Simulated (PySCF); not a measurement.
## Electronic structure of C₃H₈N₂Si (SMILES C=C/C=N\N[SiH3]) in real space

```yaml
atoms:
  - { symbol: C, position_ang: [3.0227, 0.1140, 0.3042] }
  - { symbol: C, position_ang: [1.6918, 0.1071, 0.3030] }
  - { symbol: C, position_ang: [0.9105, -0.1615, -0.8841] }
  - { symbol: N, position_ang: [-0.3583, -0.2004, -1.0361] }
  - { symbol: N, position_ang: [-1.2230, 0.0180, -0.0424] }
  - { symbol: Si, position_ang: [-2.9302, -0.0610, -0.3585] }
  - { symbol: H, position_ang: [3.5857, -0.0829, -0.5931] }
  - { symbol: H, position_ang: [3.5924, 0.3157, 1.1951] }
  - { symbol: H, position_ang: [1.1623, 0.3100, 1.2265] }
  - { symbol: H, position_ang: [1.4636, -0.3619, -1.7931] }
  - { symbol: H, position_ang: [-0.8450, 0.2246, 0.8794] }
  - { symbol: H, position_ang: [-3.5079, 0.2329, 0.9541] }
  - { symbol: H, position_ang: [-3.2791, -1.4017, -0.8259] }
  - { symbol: H, position_ang: [-3.2862, 0.9465, -1.3562] }
```

Geometry: GFN2-xTB.

Computed with PySCF 2.14.0, wB97X-D/def2-SVPD, SCF density, gas phase.

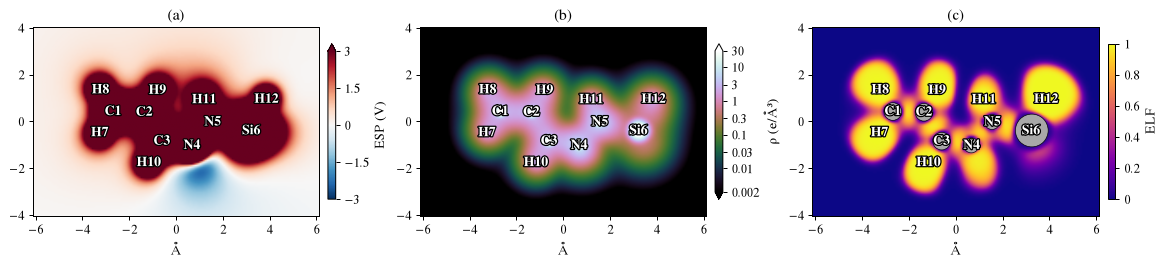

Figure 1. (a) electrostatic potential; (b) total electron density; (c) ELF on the plane of atoms C2, C1 and H8. Grey discs cover the atomic cores in the ELF map.

Question: What do the fields say about this system?

Answer:
- Atoms in the plane: C, N, Si and H.
- C–N (1.28 Å): ρ at the midpoint is about 2.7 e/Å³; the ELF peaks at about 0.90 between the atoms: localised, covalent bonding.
- C–C (1.33 Å): the density is about 2.3 e/Å³ at the midpoint; the ELF peaks at about 0.95 between the atoms; a multiple bond.
- N–N (1.34 Å): the density is about 2.5 e/Å³ at the midpoint; the ELF peaks at about 0.90 between the atoms (localised, covalent bonding).
- Si–N (1.74 Å): ρ is about 1.1 e/Å³ halfway; the ELF peaks at about 0.95 between the atoms: a polar covalent bond.
- N–H (1.02 Å): ρ is about 2.8 e/Å³ halfway; the ELF climbs to about 1 towards the hydrogen, as it does in any bond to H (a covalent bond by its length).
- The ELF also peaks beside N4, away from the bonds: lone-pair regions.
- In this plane, outside the dense part of the molecule, the potential is most negative (−2.3 V) near N4.

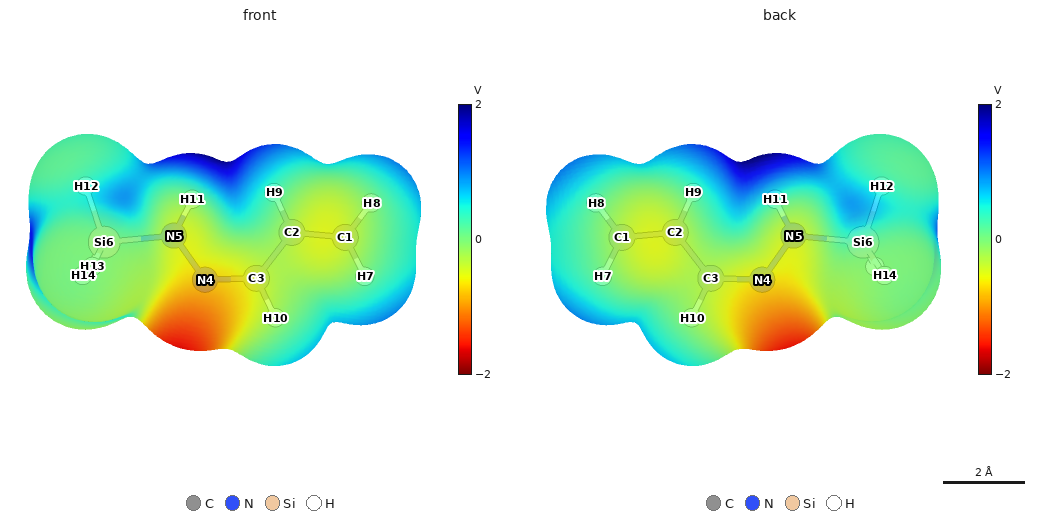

Figure 2. The molecular electrostatic potential painted on the density surface at 0.002 e/bohr³, seen from the front and from behind; the colour scale runs from red (negative) to blue (positive).

Question: Describe the electrostatic potential map.

Answer: The most negative region (about −1.6 V, or −37 kcal/mol for a unit charge) lies over N4, the most positive (about +1.9 V, or +44 kcal/mol for a unit charge) over H11. N4 is a likely acceptor of a hydrogen bond.

Question: How polar is the molecule by this calculation?

Answer: Its dipole moment is 1.91 D.

The TDDFT wB97X-D/def2-SVPD run behind this (14 atoms in its input) took 82 s on one thread (processor not recorded).
